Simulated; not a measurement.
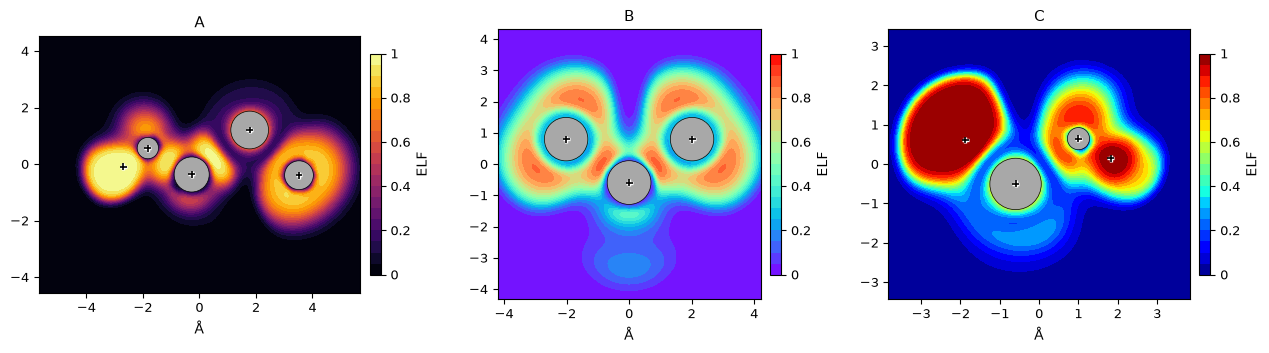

The electron localisation function of 3 systems, each on a plane through atoms (crosses mark nuclei in the plane; grey discs cover the cores).

Level of theory: RKS PBE0-D4/def2-TZVP.

System 1: C3H9Cl3InP (In(PMe3)Cl3), the plane of atoms P2, In1 and Cl17. Geometry: PBE0-D4/def2-SVP; core potentials replace the inner electrons of In.

```xyz
17

In    0.0214    0.0154   -2.4347
P     0.0021   -0.0039    0.1501
C     0.6934    1.5326    0.8294
C    -1.6884   -0.1686    0.7942
C     0.9763   -1.3820    0.8225
H     0.6616    1.5467    1.9294
H     0.1180    2.3785    0.4246
H     1.7334    1.6298    0.4841
H    -2.2836    0.6817    0.4293
H    -2.1258   -1.0923    0.3867
H    -1.7087   -0.1950    1.8942
H     0.5459   -2.3251    0.4544
H     2.0034   -1.3008    0.4364
H     0.9862   -1.3800    1.9230
Cl    2.3521    0.0294   -2.8349
Cl   -1.1509    2.0344   -2.8190
Cl   -1.1364   -2.0006   -2.8698
```

System 2: H4OSn (Sn(OH)H3), the plane of atoms O2, Sn1 and H6. Geometry: PBE0-D4/def2-TZVP; core potentials replace the inner electrons of Sn.

```xyz
6

Sn   -0.0658   -0.1223   -0.4751
O    -0.0762   -0.1202    1.4946
H     0.3532    0.6491    1.8748
H     1.5581   -0.1172   -1.0084
H    -0.8892    1.2719   -1.0226
H    -0.8801   -1.5612   -0.8633
```

System 3: HI3Si (SiHI3), the plane of atoms I4, Si1 and I5. Geometry: r2SCAN-D4/def2-SVP; core potentials replace the inner electrons of I.

```xyz
5

Si    0.0006   -0.0015    0.1594
H     0.0046   -0.0133    1.6428
I     2.3240    0.0100   -0.6079
I    -1.1688    2.0164   -0.5802
I    -1.1604   -2.0117   -0.6140
```

Question: Match each panel to its system.

Answer: Panel A is system 1, C3H9Cl3InP: the plane holds In, P, C, H and Cl. C–P (1.82 Å): the ELF peaks at about 0.95 between the atoms; localised, covalent bonding. Panel B is system 3, HI3Si: the plane holds Si and I. Si–I (2.45 Å): the ELF peaks at about 0.85 between the atoms: a covalent bond. Panel C is system 2, H4OSn: the plane holds Sn, O and H. Sn–O (1.97 Å): the ELF peaks at about 0.85 in the valence shell of O, 0.6 Å from its nucleus, and drops to about 0.15 between the two atoms.

Time and hardware: 3 timed runs behind this (PBE0-D4/def2-TZVP single point; inputs of 5 to 17 atoms) took 3.2 to 42 s of wall time each, on 4 threads of Intel Xeon at 2.5 GHz. Launch command of the longest: `dft run in.yaml --threads 4 --pin off --events-out ev --progress --plain --max-ram 4787MiB`. The hosts were shared with other jobs. The program was a development build.
